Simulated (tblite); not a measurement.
## Geometry relaxation of C2H10SSi2 (part 1 of 3)

The run: geometry relaxation of C2H10SSi2. Method and program: GFN2-xTB geometry optimisation, gas phase (tblite 0.8.0).

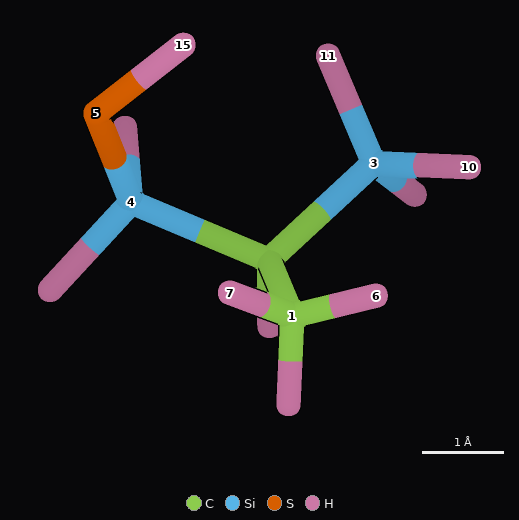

**Figure 1.** The structure as given in the input (stick view, seen at a tilt; atoms are numbered from 1 in the order of the input). Bond lengths as drawn: C–C 1.52 Å, C–H 1.09 to 1.12 Å, C–Si 1.84 to 1.86 Å, H–S 1.43 Å, H–Si 1.45 to 1.50 Å and S–Si 2.15 Å.

**Input file**
```
{"job": {"kind": "relax", "xc": "GFN2-xTB", "basis": "xTB"}, "charge": 0, "multiplicity": 1}
C     -0.813300    -1.257300    -0.609700
C     -0.563900    -0.080600     0.325700
Si    -0.710900     1.551300    -0.508200
Si     1.023100    -0.272900     1.274700
S      2.646300    -0.849900    -0.003800
H     -1.198100    -0.873200    -1.583200
H      0.110300    -1.824500    -0.683100
H     -1.587600    -1.918800    -0.187200
H     -1.382100    -0.138000     1.086800
H     -1.223000     1.439200    -1.896200
H      0.587100     2.197900    -0.513400
H     -1.737200     2.342000     0.212100
H      0.844700    -1.279300     2.371500
H      1.351600     1.026500     1.879800
H      2.648500    -0.054200    -1.187800
```

The first line tells a small driver script what to run in tblite; the rest is the geometry in Å.

Machine: 1 CPU thread, shared host.

Launch command:
```bash
OMP_NUM_THREADS=1 python <driver script> task.json out
```

**Log**
```
step      E/eV     max force
  0    -437.50114    1.940
  1    -437.67177    1.219
  2    -437.74602    0.582
  3    -437.77908    0.687
  4    -437.84114    0.924
  5    -437.87802    0.575
  6    -437.89481    0.316
  7    -437.91089    0.341
  8    -437.92643    0.406
  9    -437.93751    0.331
 10    -437.94293    0.125
 11    -437.94501    0.134
 12    -437.94722    0.171
 13    -437.95004    0.183
 14    -437.95240    0.134
 15    -437.95397    0.103
 16    -437.95514    0.113
 17    -437.95629    0.111
 18    -437.95760    0.098
 19    -437.95897    0.117
 20    -437.96036    0.095
 21    -437.96177    0.091
 22    -437.96317    0.093
 23    -437.96467    0.095
 24    -437.96669    0.125
 25    -437.96967    0.134
 26    -437.97375    0.190
 27    -437.97822    0.202
 28    -437.98254    0.170
 29    -437.98710    0.191
 30    -437.99326    0.266
 31    -438.00199    0.380
 32    -438.01174    0.374
 33    -438.01559    0.289
 34    -438.02403    0.384
 35    -438.03059    0.177
 36    -438.03575    0.141
 37    -438.04926    0.265
 38    -438.05736    0.287
 39    -438.06618    0.233
 40    -438.07073    0.246
 41    -438.07603    0.170
 42    -438.07827    0.151
 43    -438.08145    0.121
 44    -438.08282    0.096
 45    -438.08531    0.091
 46    -438.08653    0.085
 47    -438.08762    0.091
 48    -438.08869    0.092
 49    -438.08987    0.087
 50    -438.09071    0.074
 51    -438.09127    0.078
 52    -438.09185    0.065
 53    -438.09271    0.071
 54    -438.09369    0.076
 55    -438.09445    0.063
 56    -438.09490    0.060
 57    -438.09528    0.051
 58    -438.09584    0.060
 59    -438.09654    0.072
 60    -438.09720    0.052
 61    -438.09766    0.049
 62    -438.09804    0.052
 63    -438.09850    0.062
 64    -438.09910    0.070
 65    -438.09969    0.053
 66    -438.10010    0.038
 67    -438.10038    0.039
 68    -438.10072    0.051
 69    -438.10128    0.069
 70    -438.10216    0.094
 71    -438.10329    0.102
 72    -438.10465    0.099
 73    -438.10627    0.096
 74    -438.10808    0.104
 75    -438.10944    0.138
 76    -438.11082    0.101
 77    -438.11242    0.085
 78    -438.11533    0.108
 79    -438.11722    0.105
 80    -438.12040    0.132
 81    -438.12223    0.130
 82    -438.12505    0.113
 83    -438.12758    0.099
 84    -438.12984    0.094
 85    -438.13114    0.109
 86    -438.13239    0.097
 87    -438.13365    0.109
 88    -438.13565    0.094
 89    -438.13729    0.154
 90    -438.13809    0.083
 91    -438.13847    0.055
 92    -438.13868    0.024
 93    -438.13880    0.026
 94    -438.13889    0.028
 95    -438.13899    0.029
 96    -438.13909    0.025
 97    -438.13917    0.028
 98    -438.13923    0.020
 99    -438.13931    0.019
100    -438.13941    0.022
101    -438.13958    0.034
102    -438.13979    0.043
103    -438.13999    0.043
104    -438.14016    0.024
105    -438.14027    0.024
106    -438.14035    0.025
107    -438.14043    0.023
108    -438.14055    0.029
109    -438.14076    0.029
110    -438.14107    0.035
111    -438.14138    0.033
112    -438.14156    0.030
113    -438.14163    0.016
114    -438.14168    0.016
115    -438.14178    0.024
116    -438.14189    0.033
117    -438.14205    0.038
118    -438.14219    0.033
119    -438.14232    0.020
120    -438.14243    0.017
121    -438.14252    0.022
122    -438.14260    0.024
123    -438.14268    0.021
124    -438.14277    0.025
125    -438.14289    0.031
126    -438.14300    0.029
127    -438.14307    0.020
128    -438.14311    0.012
129    -438.14313    0.011
130    -438.14315    0.012
131    -438.14318    0.017
132    -438.14322    0.021
133    -438.14327    0.018
134    -438.14332    0.013
135    -438.14336    0.009
```

**Trajectory as extended XYZ (Å, eV, eV/Å), 32 of the 136 frames kept, from step=0 to step=135**
```
15
Properties=species:S:1:pos:R:3:forces:R:3 step=0 energy=-437.50114
C    -0.8133   -1.2573   -0.6097   -0.6950  -0.1480  -0.3340
C    -0.5639   -0.0806    0.3257   -1.2660  -1.0520   0.9640
Si   -0.7109    1.5513   -0.5082   -0.8490   1.5670  -0.7670
Si    1.0231   -0.2729    1.2747    0.3660   0.1510   1.1080
S     2.6463   -0.8499   -0.0038    0.4340   0.3750  -1.1250
H    -1.1981   -0.8732   -1.5832    0.5360  -0.7500   0.5210
H     0.1103   -1.8245   -0.6831   -0.2110  -0.1910  -0.6690
H    -1.5876   -1.9188   -0.1872    0.3560   0.1370  -0.2760
H    -1.3821   -0.1380    1.0868    0.5450   0.2790  -0.3180
H    -1.2230    1.4392   -1.8962    0.2090  -0.0340   0.2490
H     0.5871    2.1979   -0.5134    0.1910   0.2680  -0.0980
H    -1.7372    2.3420    0.2121    0.3150  -0.0310  -0.0960
H     0.8447   -1.2793    2.3715    0.3540   0.2770  -0.6410
H     1.3516    1.0265    1.8798    0.1040  -0.1690  -0.0020
H     2.6485   -0.0542   -1.1878   -0.3880  -0.6780   1.4820
15
Properties=species:S:1:pos:R:3:forces:R:3 step=4 energy=-437.84114
C    -0.8297   -1.2747   -0.6028   -0.0260   0.0040  -0.0480
C    -0.5995   -0.0902    0.3437   -0.0030   0.1170   0.0450
Si   -0.7420    1.6128   -0.5312    0.1090  -0.2320   0.1310
Si    1.0387   -0.2545    1.3030    0.0020   0.0810  -0.3680
S     2.6731   -0.8550   -0.0305   -0.0950  -0.4480   0.8030
H    -1.1625   -0.9380   -1.5771   -0.1210  -0.0290  -0.1630
H     0.0798   -1.8441   -0.7590    0.0880  -0.1340  -0.0310
H    -1.5851   -1.9426   -0.2064   -0.0350  -0.1460   0.0360
H    -1.3884   -0.1162    1.1077    0.1340   0.0660  -0.1190
H    -1.2109    1.4363   -1.9016    0.0130   0.0210  -0.0960
H     0.5915    2.2284   -0.5275   -0.1280   0.1300  -0.0810
H    -1.7300    2.3707    0.2202   -0.0200   0.2380   0.0500
H     0.8945   -1.2777    2.3247    0.2580  -0.1690  -0.0430
H     1.3756    1.0313    1.8926    0.1560   0.0790   0.0730
H     2.5904   -0.0786   -1.0777   -0.3310   0.4220  -0.1890
15
Properties=species:S:1:pos:R:3:forces:R:3 step=9 energy=-437.93751
C    -0.8370   -1.2927   -0.6194    0.0510  -0.0030   0.0310
C    -0.5996   -0.0960    0.3273    0.1230   0.0330  -0.1480
Si   -0.7518    1.6115   -0.5257   -0.0060   0.0910  -0.0820
Si    1.0403   -0.2350    1.2865   -0.0660  -0.0510   0.2160
S     2.6617   -0.8962    0.0459    0.0330   0.1490  -0.2940
H    -1.1844   -0.9703   -1.6002   -0.0610  -0.0130   0.0620
H     0.0740   -1.8706   -0.7844   -0.0310   0.0670   0.0280
H    -1.5793   -1.9745   -0.2086    0.0190   0.0280   0.0100
H    -1.3715   -0.0963    1.0984   -0.0760  -0.1010  -0.0060
H    -1.1983    1.4423   -1.9105   -0.0270   0.0060   0.0260
H     0.5583    2.2763   -0.5546   -0.0560   0.0440  -0.0190
H    -1.7128    2.4313    0.2223    0.0920  -0.0230  -0.0590
H     0.9835   -1.3018    2.2767    0.0380  -0.0360   0.0350
H     1.4206    1.0359    1.9057   -0.0180  -0.0540  -0.0450
H     2.4919   -0.0559   -0.9814   -0.0160  -0.1370   0.2460
15
Properties=species:S:1:pos:R:3:forces:R:3 step=13 energy=-437.95004
C    -0.8339   -1.2927   -0.6194   -0.0150   0.0170  -0.0090
C    -0.5894   -0.0908    0.3162   -0.0440  -0.0500   0.1010
Si   -0.7504    1.6186   -0.5364    0.0270  -0.0330  -0.0090
Si    1.0366   -0.2444    1.3038    0.0580  -0.0640  -0.0540
S     2.6614   -0.8960    0.0414   -0.0340  -0.0720   0.1330
H    -1.1997   -0.9766   -1.5945   -0.0110   0.0020   0.0020
H     0.0751   -1.8666   -0.7847    0.0450   0.0050  -0.0430
H    -1.5739   -1.9740   -0.2036    0.0390   0.0240   0.0590
H    -1.3721   -0.1085    1.0833    0.0160   0.0280  -0.0640
H    -1.2041    1.4441   -1.9132   -0.0490  -0.0060  -0.0540
H     0.5471    2.2949   -0.5635    0.0580   0.0600  -0.0320
H    -1.6976    2.4405    0.2145   -0.0120   0.0220   0.0040
H     1.0037   -1.3186    2.2824   -0.0100  -0.0500   0.0730
H     1.4249    1.0304    1.9024   -0.0210  -0.0180   0.0080
H     2.4677   -0.0522   -0.9506   -0.0490   0.1350  -0.1140
15
Properties=species:S:1:pos:R:3:forces:R:3 step=17 energy=-437.95629
C    -0.8300   -1.2908   -0.6189    0.0200  -0.0190  -0.0010
C    -0.5829   -0.0922    0.3188    0.0200   0.0190  -0.0460
Si   -0.7422    1.6185   -0.5459    0.0240   0.0000   0.0120
Si    1.0393   -0.2640    1.3136   -0.0570   0.0000   0.0360
S     2.6564   -0.8986    0.0435   -0.0070   0.0520  -0.0980
H    -1.2118   -0.9790   -1.5888   -0.0060   0.0120  -0.0020
H     0.0819   -1.8593   -0.7943   -0.0030   0.0090  -0.0510
H    -1.5623   -1.9699   -0.1878    0.0430  -0.0400   0.0280
H    -1.3770   -0.1116    1.0682   -0.0230   0.0760   0.0560
H    -1.2175    1.4438   -1.9220    0.0130  -0.0070   0.0530
H     0.5496    2.3160   -0.5763   -0.0100  -0.0260  -0.0420
H    -1.6878    2.4467    0.2079    0.0200  -0.0250  -0.0220
H     1.0117   -1.3371    2.3014   -0.0170   0.0260  -0.0130
H     1.4209    1.0197    1.9009   -0.0170  -0.0470   0.0250
H     2.4474   -0.0343   -0.9423    0.0000  -0.0300   0.0630
15
Properties=species:S:1:pos:R:3:forces:R:3 step=22 energy=-437.96317
C    -0.8230   -1.2922   -0.6184   -0.0230   0.0230   0.0100
C    -0.5784   -0.0896    0.3164   -0.0030  -0.0220   0.0310
Si   -0.7237    1.6180   -0.5528   -0.0140   0.0060  -0.0110
Si    1.0278   -0.2869    1.3262    0.0570   0.0260  -0.0370
S     2.6429   -0.8942    0.0307   -0.0390  -0.0260   0.0710
H    -1.2317   -0.9813   -1.5786   -0.0750  -0.0220   0.0500
H     0.0913   -1.8459   -0.8303    0.0100   0.0620   0.0220
H    -1.5258   -1.9852   -0.1601    0.0300  -0.0340  -0.0420
H    -1.3817   -0.0808    1.0625    0.0370  -0.0300  -0.0560
H    -1.2273    1.4385   -1.9135    0.0080  -0.0290  -0.0420
H     0.5544    2.3302   -0.6123    0.0600  -0.0330  -0.0200
H    -1.6695    2.4464    0.1945   -0.0060   0.0170   0.0400
H     1.0132   -1.3529    2.3192   -0.0360  -0.0170  -0.0280
H     1.4109    0.9911    1.9166    0.0050   0.0240   0.0610
H     2.4160   -0.0073   -0.9219   -0.0090   0.0540  -0.0500
15
Properties=species:S:1:pos:R:3:forces:R:3 step=26 energy=-437.97375
C    -0.8175   -1.2856   -0.6100    0.0150  -0.0850  -0.0680
C    -0.5667   -0.0799    0.3123    0.0140  -0.0590  -0.0020
Si   -0.6970    1.6208   -0.5679   -0.0050  -0.0210  -0.0360
Si    1.0201   -0.3055    1.3399   -0.0260   0.0630   0.1290
S     2.6092   -0.8859    0.0161    0.0570   0.1160  -0.1360
H    -1.3024   -0.9901   -1.5370   -0.0590   0.0090  -0.0220
H     0.1105   -1.7902   -0.8769    0.0190   0.0700  -0.0570
H    -1.4531   -2.0317   -0.1358    0.0200   0.0540   0.0970
H    -1.3775   -0.0468    1.0390   -0.1300  -0.0680   0.1210
H    -1.2343    1.4149   -1.9088   -0.0110  -0.0110  -0.1080
H     0.5846    2.3210   -0.6788    0.0400  -0.0330   0.0170
H    -1.6383    2.4446    0.1892    0.0300   0.0640   0.0420
H     0.9893   -1.3796    2.3297   -0.0230   0.0100  -0.1120
H     1.3946    0.9557    1.9741    0.0180   0.0170   0.0210
H     2.3740    0.0464   -0.9070    0.0410  -0.1260   0.1170
15
Properties=species:S:1:pos:R:3:forces:R:3 step=30 energy=-437.99326
C    -0.8126   -1.2883   -0.6084   -0.0120   0.1150   0.0510
C    -0.5660   -0.0769    0.3150   -0.1350   0.0670   0.0440
Si   -0.6718    1.6209   -0.5977   -0.0320  -0.0940   0.0160
Si    1.0102   -0.3028    1.3700   -0.0530  -0.0210  -0.1640
S     2.5820   -0.8614   -0.0055    0.0190  -0.0360   0.2630
H    -1.4089   -1.0129   -1.4791    0.0390  -0.0190   0.0650
H     0.1325   -1.6983   -0.9614   -0.0730  -0.0010  -0.0900
H    -1.3495   -2.0844   -0.0910    0.1210   0.0710   0.0610
H    -1.3947   -0.0285    1.0324    0.0310  -0.0900  -0.0450
H    -1.2377    1.3810   -1.9315    0.0340   0.0660   0.0680
H     0.6328    2.2898   -0.7582   -0.1300  -0.0990   0.0510
H    -1.5842    2.4627    0.1959    0.1690  -0.0170  -0.1210
H     0.9540   -1.4174    2.3031    0.0050  -0.0680  -0.0110
H     1.3859    0.9264    2.0640    0.0120   0.0090  -0.0400
H     2.3234    0.0980   -0.8695    0.0070   0.1160  -0.1490
15
Properties=species:S:1:pos:R:3:forces:R:3 step=35 energy=-438.03059
C    -0.8074   -1.2717   -0.5996   -0.0160  -0.0600  -0.0070
C    -0.5911   -0.0658    0.3259    0.0760  -0.0310   0.0180
Si   -0.6573    1.5926   -0.6253    0.0050   0.0230   0.0130
Si    0.9826   -0.2951    1.3802    0.0100  -0.0380   0.0270
S     2.5688   -0.8141    0.0127    0.0120   0.1430   0.0270
H    -1.5112   -1.0357   -1.4012    0.0380  -0.0820   0.1320
H     0.1296   -1.5915   -1.0629   -0.1710   0.0320   0.0330
H    -1.2120   -2.1078   -0.0266    0.1040  -0.0120  -0.1210
H    -1.4252   -0.0479    1.0335   -0.0280   0.0530  -0.0260
H    -1.2333    1.3634   -1.9500   -0.0380   0.0290   0.0010
H     0.6572    2.2131   -0.8133    0.0520  -0.0370   0.0100
H    -1.4872    2.4824    0.1784   -0.0470   0.1370  -0.0090
H     0.9039   -1.4609    2.2547    0.0200   0.0170  -0.0270
H     1.3752    0.8992    2.1376   -0.0700  -0.0920  -0.1230
H     2.3029    0.1478   -0.8661    0.0540  -0.0800   0.0520
```

Time and hardware: the GFN2-xTB geometry optimisation behind this (15 atoms in its input) took 1.6 s (wall time) on one thread of Arm Neoverse N1, with a peak memory of 0.18 GiB. The machine was shared with other jobs, which can slow a run.
